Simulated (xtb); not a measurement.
Geometry relaxation of MoNH$_{3}$O$_{3}$ (part 1 of 3)

MoNH$_{3}$O$_{3}$ (MoN(OH)3), SMILES [N]#[Mo]([OH])([OH])[OH], computed with GFN1-xTB (xtb 6.7.1).

The geometry comes from this level: GFN2-xTB.

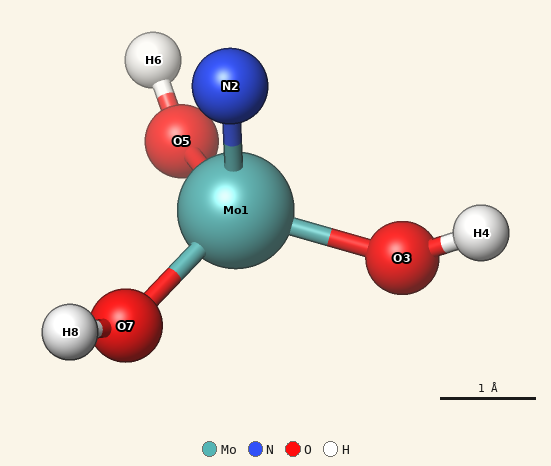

Fig. 1: The starting structure (ball-and-stick view, seen at a tilt; atoms are numbered from 1 in the order of the input). Sticks mark near contacts. Bond lengths as drawn: H–O 0.96 to 0.97 Å, Mo–N 1.70 Å and Mo–O 1.82 to 1.83 Å.

Input file (input.xyz)
```
8
MoN(OH)3
Mo     0.00711000    -0.00260000    -0.05854000
N      0.01886000     0.02811000     1.64334000
O      1.72388000     0.41551000    -0.51274000
H      2.55791000     0.63711000    -0.07956000
O     -1.22964000     1.26599000    -0.50269000
H     -1.82346000     1.88235000    -0.05626000
O     -0.50169000    -1.71138000    -0.45239000
H     -0.75297000    -2.51508000     0.01885000
```

File xtb.inp
```
$chrg 0
$spin 0
$end
```

Machine: 1 thread of Intel Xeon (Sapphire Rapids), 128 GiB of memory available, shared host.

Run as:
```bash
xtb -I xtb.inp --ohess vtight --gfn 1 -- input.xyz | tee out.txt
```

Log
```
* xtb version 6.7.1
   ID    Z sym.   atoms
    1   42 Mo     1
    2    7 N      2
    3    8 O      3, 5, 7
    4    1 H      4, 6, 8

           -------------------------------------------------
          |                Calculation Setup                |
           -------------------------------------------------

          program call               : xtb -I xtb.inp --ohess vtight --gfn 1 -- input.xyz
          coordinate file            : input.xyz
          omp threads                :                     1

           -------------------------------------------------
          |                 G F N 1 - x T B                 |
           -------------------------------------------------

      * Hamiltonian:
        H0-scaling (s, p, d)           1.850000    2.250000    2.000000
        zeta-weighting                 0.000000
      * Dispersion:
        s8                             2.400000
        a1                             0.630000
        a2                             5.000000
        s9                             0.000000
      * Repulsion:
        kExp                           1.500000
        rExp                           1.000000
      * Coulomb:
        alpha                          2.000000
        third order                    atomic
        anisotropic                    false
      * Halogen bond correction:
        rad-scale                      1.300000
        damping                        0.440000

          ...................................................
          :                      SETUP                      :
          :.................................................:
          :  # basis functions                  32          :
          :  # atomic orbitals                  31          :
          :  # shells                           17          :
          :  # electrons                        32          :
          :  # halogen bonds                     0          :
          :  max. iterations                   250          :
          :  Hamiltonian                  GFN1-xTB          :
          :  restarted?                      false          :
          :  GBSA solvation                  false          :
          :  PC potential                    false          :
          :  electronic temp.          300.0000000     K    :
          :  accuracy                    1.0000000          :
          :  -> integral cutoff          0.2500000E+02      :
          :  -> integral neglect         0.1000000E-07      :
          :  -> SCF convergence          0.1000000E-05 Eh   :
          :  -> wf. convergence          0.2000000E-04 e    :
          :  Broyden damping             0.4000000          :
          :  net charge                          0          :
          :  unpaired electrons                  0          :
          ...................................................

 iter      E             dE          RMSdq      gap      omega  full diag
   1    -21.1744296 -0.211744E+02  0.775E+00    4.11       0.0  T
   2    -21.1791252 -0.469557E-02  0.441E+00    3.82       1.0  T
   3    -21.1355714  0.435538E-01  0.336E+00    4.60       1.0  T
   4    -21.1843520 -0.487806E-01  0.569E-01    3.91       1.0  T
   5    -21.1867536 -0.240155E-02  0.845E-02    4.03       1.0  T
   6    -21.1867736 -0.199604E-04  0.337E-02    4.01       1.0  T
   7    -21.1867823 -0.878578E-05  0.263E-03    4.02      13.5  T
   8    -21.1867824 -0.284634E-07  0.578E-04    4.01      61.2  T
   9    -21.1867824 -0.195437E-08  0.762E-05    4.01     463.8  T
  10    -21.1867824 -0.334914E-10  0.942E-07    4.01   37535.8  T

   *** convergence criteria satisfied after 10 iterations ***

         #    Occupation            Energy/Eh            Energy/eV
      -------------------------------------------------------------
         1        2.0000           -0.7672613             -20.8782
       ...           ...                  ...                  ...
        10        2.0000           -0.5298545             -14.4181
        11        2.0000           -0.5117514             -13.9255
        12        2.0000           -0.5115863             -13.9210
        13        2.0000           -0.5021625             -13.6645
        14        2.0000           -0.3993444             -10.8667
        15        2.0000           -0.3991774             -10.8622
        16        2.0000           -0.3933767             -10.7043 (HOMO)
        17                         -0.2458322              -6.6894 (LUMO)
        18                         -0.2454357              -6.6786
        19                         -0.1945933              -5.2952
        20                         -0.1939130              -5.2766
        21                         -0.1837732              -5.0007
       ...                                ...                  ...
        31                          0.5614208              15.2770
      -------------------------------------------------------------
                  HL-Gap            0.1475445 Eh            4.0149 eV
             Fermi-level           -0.3196045 Eh           -8.6969 eV

 SCC (total)                   0 d,  0 h,  0 min,  0.006 sec
 SCC setup                      ...        0 min,  0.000 sec (  1.201%)
 Dispersion                     ...        0 min,  0.000 sec (  0.484%)
 classical contributions        ...        0 min,  0.000 sec (  0.207%)
 integral evaluation            ...        0 min,  0.001 sec ( 25.229%)
 iterations                     ...        0 min,  0.002 sec ( 28.984%)
 molecular gradient             ...        0 min,  0.002 sec ( 41.996%)
 printout                       ...        0 min,  0.000 sec (  1.789%)

         :::::::::::::::::::::::::::::::::::::::::::::::::::::
         ::                     SUMMARY                     ::
         :::::::::::::::::::::::::::::::::::::::::::::::::::::
         :: total energy             -21.062863769225 Eh    ::
         :: gradient norm              0.035946336460 Eh/a0 ::
         :: HOMO-LUMO gap              4.014890832552 eV    ::
         ::.................................................::
         :: SCC energy               -21.186782370631 Eh    ::
         :: -> electrostatic           0.271856675784 Eh    ::
         :: repulsion energy           0.126458538827 Eh    ::
         :: dispersion energy         -0.002539937421 Eh    ::
         :: halogen bond corr.         0.000000000000 Eh    ::
         :: add. restraining           0.000000000000 Eh    ::
         :: total charge               0.000000000000 e     ::
         :::::::::::::::::::::::::::::::::::::::::::::::::::::

      -----------------------------------------------------------
     |                   =====================                   |
     |                        A N C O P T                        |
     |                   =====================                   |
     |               Approximate Normal Coordinate               |
     |                Rational Function Optimizer                |
      -----------------------------------------------------------
      -----------------------------------------------------------
     |                   =====================                   |
     |                        A N C O P T                        |
     |                   =====================                   |
     |               Approximate Normal Coordinate               |
     |                Rational Function Optimizer                |
      -----------------------------------------------------------

          ...................................................
          :                      SETUP                      :
          :.................................................:
          :   optimization level         verytight          :
          :   max. optcycles                   200          :
          :   ANC micro-cycles                  20          :
          :   degrees of freedom                18          :
          :.................................................:
          :   RF solver                   davidson          :
          :   write xtbopt.log                true          :
          :   linear?                        false          :
          :   energy convergence         0.1000000E-06 Eh   :
          :   grad. convergence          0.2000000E-03 Eh/α :
          :   maxmium RF displ.          1.0000000          :
          :   Hlow (freq-cutoff)         0.1000000E-01      :
          :   Hmax (freq-cutoff)         5.0000000          :
          :   S6 in model hess.         20.0000000          :
          ...................................................

generating ANC from exact Hessian ...
Using Lindh-Hessian (1995)
 Shifting diagonal of input Hessian by    3.0308834973690607E-004
 Lowest  eigenvalues of input Hessian
    0.000000    0.000000    0.000000    0.000000    0.000000    0.000000
    0.010000    0.010153    0.022077    0.031439    0.031926    0.073998
    0.087660    0.088677    0.093177    0.179415    0.181759    0.360561
 Highest eigenvalues
    0.708718    0.711704    1.218510    1.381780    1.460644    1.465800

........................................................................
.............................. CYCLE    1 ..............................
........................................................................

 iter      E             dE          RMSdq      gap      omega  full diag
   1    -21.1867824 -0.211868E+02  0.174E-06    4.01       0.0  T
   2    -21.1867824  0.142109E-13  0.195E-06    4.01   18174.9  T
   3    -21.1867824 -0.532907E-13  0.328E-07    4.01  100000.0  T
     SCC iter.                  ...        0 min,  0.001 sec
     gradient                   ...        0 min,  0.002 sec
 * total energy  :   -21.0628638 Eh     change       -0.3197442E-13 Eh
   gradient norm :     0.0359463 Eh/α   predicted     0.0000000E+00 (-100.00%)
   displ. norm   :     0.2415744 α      lambda       -0.3729919E-02
   maximum displ.:     0.2053808 α      in ANC's #3, #9, #12, ...

........................................................................
.............................. CYCLE    2 ..............................
........................................................................

 iter      E             dE          RMSdq      gap      omega  full diag
   1    -21.1912323 -0.211912E+02  0.334E-01    4.08       0.0  T
   2    -21.1905827  0.649685E-03  0.453E-01    3.93       1.0  T
   3    -21.1919997 -0.141708E-02  0.128E-02    4.02       2.8  T
   4    -21.1919998 -0.853402E-07  0.262E-03    4.02      13.5  T
   5    -21.1919998 -0.135167E-09  0.402E-04    4.02      88.0  T
   6    -21.1919998 -0.389129E-09  0.171E-04    4.02     207.1  T
   7    -21.1919998 -0.134122E-09  0.491E-05    4.02     719.4  T
     SCC iter.                  ...        0 min,  0.001 sec
     gradient                   ...        0 min,  0.002 sec
 * total energy  :   -21.0650911 Eh     change       -0.2227332E-02 Eh
   gradient norm :     0.0150314 Eh/α   predicted    -0.1973793E-02 ( -11.38%)
   displ. norm   :     0.0763796 α      lambda       -0.9088970E-03
   maximum displ.:     0.0572211 α      in ANC's #12, #9, #3, ...

........................................................................
.............................. CYCLE    3 ..............................
........................................................................

 iter      E             dE          RMSdq      gap      omega  full diag
   1    -21.1987790 -0.211988E+02  0.169E-01    4.13       0.0  T
   2    -21.1986429  0.136111E-03  0.221E-01    4.06       1.0  T
   3    -21.1989610 -0.318137E-03  0.137E-02    4.11       2.6  T
   4    -21.1989606  0.451382E-06  0.130E-02    4.10       2.7  T
   5    -21.1989611 -0.520392E-06  0.306E-04    4.10     115.4  T
   6    -21.1989611 -0.197684E-09  0.112E-04    4.10     316.4  T
   7    -21.1989611 -0.544915E-10  0.369E-05    4.10     958.5  T
     SCC iter.                  ...        0 min,  0.001 sec
     gradient                   ...        0 min,  0.002 sec
 * total energy  :   -21.0656105 Eh     change       -0.5193663E-03 Eh
   gradient norm :     0.0047918 Eh/α   predicted    -0.4571000E-03 ( -11.99%)
   displ. norm   :     0.0565259 α      lambda       -0.1625381E-03
   maximum displ.:     0.0464598 α      in ANC's #3, #12, #9, ...

........................................................................
.............................. CYCLE    4 ..............................
........................................................................

 iter      E             dE          RMSdq      gap      omega  full diag
   1    -21.1999065 -0.211999E+02  0.584E-02    4.13       0.0  T
   2    -21.1998922  0.143578E-04  0.691E-02    4.11       1.0  T
   3    -21.1999259 -0.337523E-04  0.691E-03    4.12       5.1  T
   4    -21.1999261 -0.125654E-06  0.170E-03    4.12      20.8  T
   5    -21.1999261 -0.115011E-07  0.744E-05    4.12     475.0  T
   6    -21.1999261 -0.114113E-10  0.392E-05    4.12     902.9  T
     SCC iter.                  ...        0 min,  0.001 sec
     gradient                   ...        0 min,  0.002 sec
 * total energy  :   -21.0657403 Eh     change       -0.1297887E-03 Eh
   gradient norm :     0.0042900 Eh/α   predicted    -0.8152705E-04 ( -37.18%)
   displ. norm   :     0.1241505 α      lambda       -0.2575441E-03
   maximum displ.:     0.0988607 α      in ANC's #3, #9, #12, ...
```

Timing: the xtb run behind this (8 atoms in its input) took 0.35 s (wall time) on one thread of Intel Xeon Platinum 8488C (Sapphire Rapids). The machine was shared, so the time is rough.
